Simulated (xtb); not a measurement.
Run report: CH5AlBr (charge −1), geometry relaxation (part 1 of 2)

CH5AlBr, charge −1, SMILES [CH3][AlH2-][Br], computed with GFN2-xTB (xtb 6.7.1).

The geometry comes from this level: GFN2-xTB.

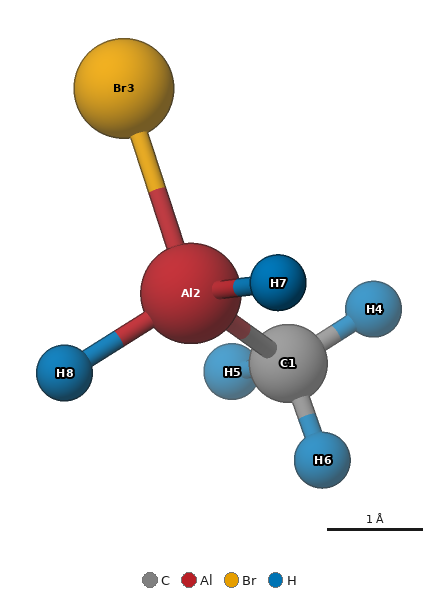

Figure 1. The starting structure (ball-and-stick view, seen at a tilt; atoms are numbered from 1 in the order of the input). Sticks mark near contacts.

Input (struc.xyz):
```
8

C     -0.58842000     0.90784000    -0.22651000
Al     0.43174000    -0.83162000     0.04011000
Br     1.66543000    -0.71997000     1.99622000
H      0.03794000     1.80993000    -0.30071000
H     -1.32576000     1.12922000     0.56073000
H     -1.16491000     0.87723000    -1.16263000
H      1.49580000    -1.09159000    -1.12619000
H     -0.55180000    -2.08104000     0.21899000
```

Launched with:
```bash
xtb struc.xyz --opt vtight --chrg -1 --gfn2 -P 1 | tee out.txt
```

The program's output:
```
* xtb version 6.7.1
   ID    Z sym.   atoms
    1    6 C      1
    2   13 Al     2
    3   35 Br     3
    4    1 H      4-8

           -------------------------------------------------
          |                Calculation Setup                |
           -------------------------------------------------

          program call               : xtb struc.xyz --opt vtight --chrg -1 --gfn2 -P 1
          coordinate file            : struc.xyz
          omp threads                :                     1

           -------------------------------------------------
          |                 G F N 2 - x T B                 |
           -------------------------------------------------

      * Hamiltonian:
        H0-scaling (s, p, d)           1.850000    2.230000    2.230000
        zeta-weighting                 0.500000
      * Dispersion:
        s8                             2.700000
        a1                             0.520000
        a2                             5.000000
        s9                             5.000000
      * Repulsion:
        kExp                           1.500000    1.000000
        rExp                           1.000000
      * Coulomb:
        alpha                          2.000000
        third order                    shell-resolved
        anisotropic                    true
        a3                             3.000000
        a5                             4.000000
        cn-shift                       1.200000
        cn-exp                         4.000000
        max-rad                        5.000000

          ...................................................
          :                      SETUP                      :
          :.................................................:
          :  # basis functions                  29          :
          :  # atomic orbitals                  27          :
          :  # shells                           13          :
          :  # electrons                        20          :
          :  max. iterations                   250          :
          :  Hamiltonian                  GFN2-xTB          :
          :  restarted?                      false          :
          :  GBSA solvation                  false          :
          :  PC potential                    false          :
          :  electronic temp.          300.0000000     K    :
          :  accuracy                    1.0000000          :
          :  -> integral cutoff          0.2500000E+02      :
          :  -> integral neglect         0.1000000E-07      :
          :  -> SCF convergence          0.1000000E-05 Eh   :
          :  -> wf. convergence          0.1000000E-03 e    :
          :  Broyden damping             0.4000000          :
          :  net charge                         -1          :
          :  unpaired electrons                  0          :
          ...................................................

 iter      E             dE          RMSdq      gap      omega  full diag
   1    -10.1533428 -0.101533E+02  0.750E+00    5.32       0.0  T
   2    -10.2012858 -0.479430E-01  0.617E+00    6.32       1.0  T
   3    -10.2220400 -0.207543E-01  0.430E+00    6.33       1.0  T
   4    -10.2288670 -0.682699E-02  0.250E+00    6.75       1.0  T
   5    -10.2279249  0.942135E-03  0.132E+00    6.86       1.0  T
   6    -10.2316656 -0.374075E-02  0.111E+00    6.69       1.0  T
   7    -10.2307329  0.932784E-03  0.932E-01    6.62       1.0  T
   8    -10.2318983 -0.116546E-02  0.431E-01    6.75       1.0  T
   9    -10.2323654 -0.467094E-03  0.164E-01    6.72       1.0  T
  10    -10.2324518 -0.863478E-04  0.441E-02    6.74       1.0  T
  11    -10.2324573 -0.555368E-05  0.204E-02    6.74       1.7  T
  12    -10.2324583 -0.953528E-06  0.302E-03    6.74      11.7  T
  13    -10.2324583 -0.117815E-07  0.894E-04    6.74      39.5  T
  14    -10.2324583  0.265634E-08  0.962E-04    6.74      36.7  T

   *** convergence criteria satisfied after 14 iterations ***

         #    Occupation            Energy/Eh            Energy/eV
      -------------------------------------------------------------
         1        2.0000           -0.6598402             -17.9552
       ...           ...                  ...                  ...
         4        2.0000           -0.3041837              -8.2773
         5        2.0000           -0.3031793              -8.2499
         6        2.0000           -0.2402897              -6.5386
         7        2.0000           -0.2395480              -6.5184
         8        2.0000           -0.2343594              -6.3772
         9        2.0000           -0.2289214              -6.2293
        10        2.0000           -0.2075965              -5.6490 (HOMO)
        11                          0.0402250               1.0946 (LUMO)
        12                          0.0571428               1.5549
        13                          0.0643459               1.7509
        14                          0.1273216               3.4646
        15                          0.1344262               3.6579
       ...                                ...                  ...
        27                          1.5568526              42.3641
      -------------------------------------------------------------
                  HL-Gap            0.2478215 Eh            6.7436 eV
             Fermi-level           -0.0836857 Eh           -2.2772 eV

 SCC (total)                   0 d,  0 h,  0 min,  0.006 sec
 SCC setup                      ...        0 min,  0.000 sec (  1.614%)
 Dispersion                     ...        0 min,  0.000 sec (  0.562%)
 classical contributions        ...        0 min,  0.000 sec (  0.252%)
 integral evaluation            ...        0 min,  0.001 sec ( 15.950%)
 iterations                     ...        0 min,  0.004 sec ( 61.555%)
 molecular gradient             ...        0 min,  0.001 sec ( 18.760%)
 printout                       ...        0 min,  0.000 sec (  1.169%)

         :::::::::::::::::::::::::::::::::::::::::::::::::::::
         ::                     SUMMARY                     ::
         :::::::::::::::::::::::::::::::::::::::::::::::::::::
         :: total energy             -10.161732034155 Eh    ::
         :: gradient norm              0.000797056380 Eh/a0 ::
         :: HOMO-LUMO gap              6.743566694329 eV    ::
         ::.................................................::
         :: SCC energy               -10.232455262022 Eh    ::
         :: -> isotropic ES            0.141455111715 Eh    ::
         :: -> anisotropic ES         -0.008312760884 Eh    ::
         :: -> anisotropic XC         -0.024822151989 Eh    ::
         :: -> dispersion             -0.006218661050 Eh    ::
         :: repulsion energy           0.070723227866 Eh    ::
         :: add. restraining           0.000000000000 Eh    ::
         :: total charge              -1.000000000000 e     ::
         :::::::::::::::::::::::::::::::::::::::::::::::::::::

      -----------------------------------------------------------
     |                   =====================                   |
     |                        A N C O P T                        |
     |                   =====================                   |
     |               Approximate Normal Coordinate               |
     |                Rational Function Optimizer                |
      -----------------------------------------------------------
      -----------------------------------------------------------
     |                   =====================                   |
     |                        A N C O P T                        |
     |                   =====================                   |
     |               Approximate Normal Coordinate               |
     |                Rational Function Optimizer                |
      -----------------------------------------------------------

          ...................................................
          :                      SETUP                      :
          :.................................................:
          :   optimization level         verytight          :
          :   max. optcycles                   200          :
          :   ANC micro-cycles                  20          :
          :   degrees of freedom                18          :
          :.................................................:
          :   RF solver                   davidson          :
          :   write xtbopt.log                true          :
          :   linear?                        false          :
          :   energy convergence         0.1000000E-06 Eh   :
          :   grad. convergence          0.2000000E-03 Eh/α :
          :   maxmium RF displ.          1.0000000          :
          :   Hlow (freq-cutoff)         0.1000000E-01      :
          :   Hmax (freq-cutoff)         5.0000000          :
          :   S6 in model hess.         20.0000000          :
          ...................................................

generating ANC from exact Hessian ...
Using Lindh-Hessian (1995)
 Shifting diagonal of input Hessian by    8.7055689790005424E-003
 Lowest  eigenvalues of input Hessian
    0.000000    0.000000    0.000000    0.000000    0.000000    0.000000
    0.010000    0.010348    0.011093    0.012341    0.012765    0.014757
    0.030514    0.032623    0.068865    0.110146    0.110598    0.116761
 Highest eigenvalues
    0.209038    0.316934    0.336055    0.783850    0.999725    1.000899

........................................................................
.............................. CYCLE    1 ..............................
........................................................................

 iter      E             dE          RMSdq      gap      omega  full diag
   1    -10.2324583 -0.102325E+02  0.273E-04    6.74       0.0  T
   2    -10.2324583 -0.199460E-09  0.171E-04    6.74     206.5  T
   3    -10.2324583 -0.328786E-10  0.994E-05    6.74     355.5  T
     SCC iter.                  ...        0 min,  0.001 sec
     gradient                   ...        0 min,  0.002 sec
 * total energy  :   -10.1617320 Eh     change       -0.4147346E-08 Eh
   gradient norm :     0.0007976 Eh/α   predicted     0.0000000E+00 (-100.00%)
   displ. norm   :     0.0321003 α      lambda       -0.9128977E-05
   maximum displ.:     0.0243044 α      in ANC's #5, #6, #9, ...

........................................................................
.............................. CYCLE    2 ..............................
........................................................................

 iter      E             dE          RMSdq      gap      omega  full diag
   1    -10.2323923 -0.102324E+02  0.189E-01    6.73       0.0  T
   2    -10.2323994 -0.707899E-05  0.195E-01    6.72       1.0  T
   3    -10.2324007 -0.129439E-05  0.154E-01    6.72       1.0  T
   4    -10.2324008 -0.112983E-06  0.364E-02    6.71       1.0  T
   5    -10.2324011 -0.320250E-06  0.455E-03    6.71       7.8  T
   6    -10.2324011 -0.109549E-08  0.321E-03    6.71      11.0  T
   7    -10.2324011 -0.394244E-08  0.735E-04    6.71      48.1  T
   8    -10.2324011 -0.125436E-09  0.425E-04    6.71      83.2  T
     SCC iter.                  ...        0 min,  0.002 sec
     gradient                   ...        0 min,  0.002 sec
 * total energy  :   -10.1617261 Eh     change        0.5980530E-05 Eh
   gradient norm :     0.0011966 Eh/α   predicted    -0.4565391E-05 (-176.34%)
   displ. norm   :     0.0234791 α      lambda       -0.1229825E-04
   maximum displ.:     0.0155593 α      in ANC's #5, #6, #1, ...

........................................................................
.............................. CYCLE    3 ..............................
........................................................................

 iter      E             dE          RMSdq      gap      omega  full diag
   1    -10.2324574 -0.102325E+02  0.138E-01    6.72       0.0  T
   2    -10.2324609 -0.350586E-05  0.145E-01    6.73       1.0  T
   3    -10.2324615 -0.594852E-06  0.119E-01    6.73       1.0  T
   4    -10.2324617 -0.146713E-06  0.241E-02    6.73       1.5  T
   5    -10.2324618 -0.140636E-06  0.312E-03    6.73      11.3  T
   6    -10.2324618 -0.207838E-08  0.180E-03    6.73      19.6  T
   7    -10.2324618 -0.129888E-08  0.516E-04    6.73      68.5  T
   8    -10.2324618 -0.104704E-09  0.316E-04    6.73     111.9  T
     SCC iter.                  ...        0 min,  0.002 sec
     gradient                   ...        0 min,  0.002 sec
 * total energy  :   -10.1617354 Eh     change       -0.9355970E-05 Eh
   gradient norm :     0.0001833 Eh/α   predicted    -0.6152139E-05 ( -34.24%)
   displ. norm   :     0.0122139 α      lambda       -0.9789267E-06
   maximum displ.:     0.0076431 α      in ANC's #5, #1, #6, ...

........................................................................
.............................. CYCLE    4 ..............................
........................................................................

 iter      E             dE          RMSdq      gap      omega  full diag
   1    -10.2324161 -0.102324E+02  0.586E-02    6.73       0.0  T
   2    -10.2324168 -0.653635E-06  0.532E-02    6.74       1.0  T
   3    -10.2324169 -0.882515E-07  0.322E-02    6.74       1.1  T
   4    -10.2324169 -0.281880E-08  0.531E-03    6.74       6.7  T
   5    -10.2324169 -0.131748E-07  0.119E-03    6.74      29.8  T
   6    -10.2324169 -0.526887E-09  0.825E-04    6.74      42.9  T
   7    -10.2324169 -0.412262E-09  0.567E-04    6.74      62.4  T
     SCC iter.                  ...        0 min,  0.002 sec
     gradient                   ...        0 min,  0.002 sec
 * total energy  :   -10.1617349 Eh     change        0.5136456E-06 Eh
   gradient norm :     0.0003798 Eh/α   predicted    -0.4878124E-06 (-194.97%)
   displ. norm   :     0.0071289 α      lambda       -0.1435702E-05
   maximum displ.:     0.0051718 α      in ANC's #6, #7, #5, ...

........................................................................
.............................. CYCLE    5 ..............................
........................................................................

 iter      E             dE          RMSdq      gap      omega  full diag
   1    -10.2324148 -0.102324E+02  0.451E-02    6.74       0.0  T
   2    -10.2324151 -0.344976E-06  0.393E-02    6.73       1.0  T
   3    -10.2324151 -0.372266E-07  0.208E-02    6.73       1.7  T
   4    -10.2324152 -0.791914E-08  0.409E-03    6.73       8.7  T
   5    -10.2324152 -0.677549E-08  0.910E-04    6.73      38.8  T
   6    -10.2324152 -0.103848E-09  0.919E-04    6.73      38.5  T
     SCC iter.                  ...        0 min,  0.002 sec
     gradient                   ...        0 min,  0.002 sec
 * total energy  :   -10.1617360 Eh     change       -0.1075899E-05 Eh
   gradient norm :     0.0001491 Eh/α   predicted    -0.7163665E-06 ( -33.42%)
   displ. norm   :     0.0037029 α      lambda       -0.2208553E-06
   maximum displ.:     0.0019174 α      in ANC's #7, #1, #12, ...

........................................................................
.............................. CYCLE    6 ..............................
........................................................................
```

Run time: the xtb run behind this (8 atoms in its input) took 0.1 s on one thread of Intel Xeon at 2.7 GHz. The host was shared with other jobs.
